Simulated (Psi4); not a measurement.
# CH₃Cl₃Si (charge +1): single-point calculation

- system: CH₃Cl₃Si, charge +1, multiplicity 2
- method: BP86/cc-pVTZ, UKS (Psi4 1.11)

The geometry is that of the parent species in another charge or spin state. The geometry comes from this level: PBE0-D4/def2-TZVP.

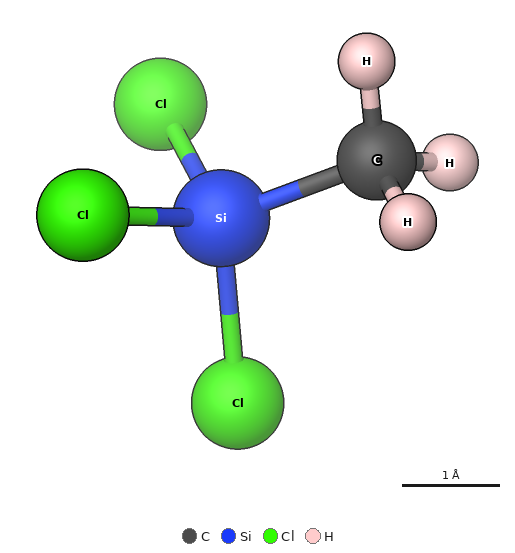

Fig. 1: The input geometry (ball-and-stick view, seen at a tilt). Bond lengths as drawn: Cl–Si 2.04 Å, C–H 1.09 Å and C–Si 1.84 Å.

**What the run reported**

- outcome: refused by the program
- hardware: 1 thread of AMD EPYC (Zen 3), 24 GiB of memory available, shared host

**What went wrong**

The program refused the input: “Fatal Error: DFHelper: not enough memory for (p shell) AO blocking! required memory: 0.221261 [GiB].”

**Input (calc.dat)**
```
memory 1600 mb

molecule system {
  1 2
  C     -0.728900    -0.279600     0.686100
  Si     0.568900     0.197900    -0.528700
  Cl     2.360400    -0.640000    -0.033600
  Cl     0.065900    -0.429500    -2.402200
  Cl     0.801200     2.223000    -0.573800
  H     -0.844500    -1.365200     0.700800
  H     -0.448300     0.061100     1.684800
  H     -1.682600     0.175200     0.410800
  symmetry c1
}

set globals {
  basis                cc-pVTZ
  reference            uks
  puream               true
  scf_type             df
  dft_radial_points    99
  dft_spherical_points 590
  d_convergence        1e-10
  e_convergence        1e-10
  maxiter              100
}

e_tot, wfn = energy("bp86", return_wfn=True)
```

Launched with:
```bash
psi4 calc.dat calc.out -n 1
```

**Log**
```
Psi4 1.11 release

   => Loading Basis Set <=

    Name: CC-PVTZ
    Role: ORBITAL
    Keyword: BASIS

         ---------------------------------------------------------
                                   SCF
                              UKS Reference
                        1 Threads,   1525 MiB Core
         ---------------------------------------------------------

  ==> Geometry <==

    Molecular point group: c1
    Full point group: C1

    Geometry (in Angstrom), charge = 1, multiplicity = 2:

       Center              X                  Y                   Z               Mass
    ------------   -----------------  -----------------  -----------------  -----------------
         C           -1.520157985365    -0.559372309168     1.422929277055    12.000000000000
         SI          -0.222357985365    -0.081872309168     0.208129277055    27.976926534650
         CL           1.569142014635    -0.919772309168     0.703229277055    34.968852682000
         CL          -0.725357985365    -0.709272309168    -1.665370722945    34.968852682000
         CL           0.009942014635     1.943227690832     0.163029277055    34.968852682000
         H           -1.635757985365    -1.644972309168     1.437629277055     1.007825032230
         H           -1.239557985365    -0.218672309168     2.421629277055     1.007825032230
         H           -2.473857985365    -0.104572309168     1.147629277055     1.007825032230

  Running in c1 symmetry.

  Rotational constants: A =      0.05864  B =      0.05863  C =      0.04378 [cm^-1]
  Rotational constants: A =   1757.84367  B =   1757.79709  C =   1312.58342 [MHz]
  Nuclear repulsion =  440.297333645516005

  Charge       = 1
  Multiplicity = 2
  Electrons    = 73
  Nalpha       = 37
  Nbeta        = 36

  ==> Algorithm <==

  SCF Algorithm Type is DF.
  DIIS enabled.
  MOM disabled.
  Fractional occupation disabled.
  Guess Type is SAD.
  Energy threshold   = 1.00e-10
  Density threshold  = 1.00e-10
  Integral threshold = 1.00e-12

  ==> Primary Basis <==

  Basis Set: CC-PVTZ
    Blend: CC-PVTZ
    Number of shells: 76
    Number of basis functions: 208
    Number of Cartesian functions: 236
    Spherical Harmonics?: true
    Max angular momentum: 3

  ==> DFT Potential <==

   => LibXC <=

    Version 7.1.2

   => Composite Functional: BP86 <=

    BP86 GGA Exchange-Correlation Functional

    Deriv               =              1
    GGA                 =           TRUE
    Meta                =          FALSE

    Exchange Hybrid     =          FALSE
    MP2 Hybrid          =          FALSE

   => Exchange Functionals <=

    1.0000     XC_GGA_X_B88

   => Correlation Functionals <=

    1.0000     XC_GGA_C_P86

   => LibXC Density Thresholds  <==

    XC_GGA_C_P86:  1.00E-15
    XC_GGA_X_B88:  1.00E-15

   => Molecular Quadrature <=

    Radial Scheme          =       TREUTLER
    Pruning Scheme         =           NONE
    Nuclear Scheme         =       TREUTLER

    Blocking Scheme        =         OCTREE
    BS radius alpha        =              1
    Pruning alpha          =              1
    Radial Points          =             99
    Spherical Points       =            590
    Total Points           =         436183
    Total Blocks           =           3176
    Max Points             =            256
    Max Functions          =            208
    Weights Tolerance      =       1.00E-15

   => Loading Basis Set <=

    Name: (CC-PVTZ AUX)
    Role: JKFIT
    Keyword: DF_BASIS_SCF

  ==> Integral Setup <==

  DFHelper Memory: AOs need 0.221 GiB; user supplied 0.221 GiB.
  SCF_SUBTYPE=INCORE selected. In-core MEM_DF algorithm will be used.
  Using in-core AOs.

RuntimeError:
Fatal Error: DFHelper: not enough memory for (p shell) AO blocking! required memory: 0.221261 [GiB].

Printing out the relevant lines from the Psithon --> Python processed input file:
    core.set_global_option("DFT_RADIAL_POINTS", 99)
    core.set_global_option("DFT_SPHERICAL_POINTS", 590)
    core.set_global_option("D_CONVERGENCE", 1e-10)
    core.set_global_option("E_CONVERGENCE", 1e-10)
    core.set_global_option("MAXITER", 100)
--> e_tot, wfn = energy("bp86", return_wfn=True)

!----------------------------------------------------------------------------------!
!                                                                                  !
! Fatal Error: DFHelper: not enough memory for (p shell) AO blocking! required     !
!     memory: 0.221261 [GiB].                                                      !
!                                                                                  !
!----------------------------------------------------------------------------------!

    Psi4 run time: 0:00:02.07
```

Run time: the Psi4 run behind this (8 atoms in its input) lasted 3.3 s of wall time on one thread of AMD EPYC 7B13 (Zen 3). The machine was shared with other jobs.
